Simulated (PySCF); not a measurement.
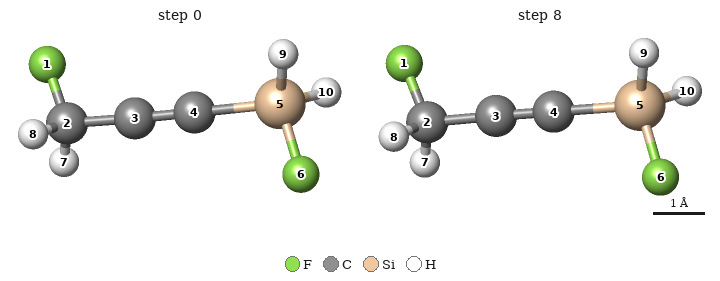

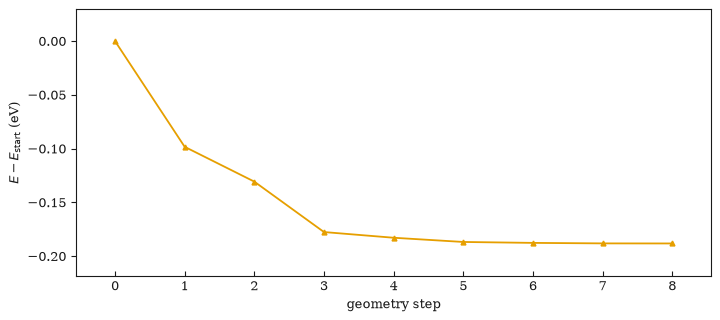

First and last geometry of a relaxation of C3H4F2Si, with the history of the run. The picture is a ball-and-stick view, seen at a tilt.

The start comes from GFN2-xTB. Its atoms were then displaced at random by about 0.01 Å.

Method: PBE0-D3(BJ)/def2-SVP geometry optimisation, gas phase (PySCF 2.14.0, density-fitted response routines). 

**What do the curves and the structures tell?**

It converged. Over 8 geometry steps the energy falls by 0.188 eV. The atom that moves furthest after the best rigid fit is F6 (0.069 Å). By element the largest moves are F 0.069 Å, C 0.054 Å, H 0.051 Å, Si 0.040 Å. Some distances before and after: Si5–H10 1.443 → 1.485 Å, C3–C4 1.258 → 1.218 Å, Si5–F6 1.598 → 1.623 Å, C2–C3 1.435 → 1.458 Å. Among the angles between lasting bonds that change: H9–Si5–H10 116.1° → 111.8°, H7–C2–H8 111.2° → 108.0°, F6–Si5–H9 105.5° → 108.2°.

The PBE0-D3(BJ)/def2-SVP geometry optimisation behind this (10 atoms in its input) took 38 s of wall time on one thread of Arm Neoverse V1, with a peak memory of 0.43 GiB. The host was shared, so the time is rough.
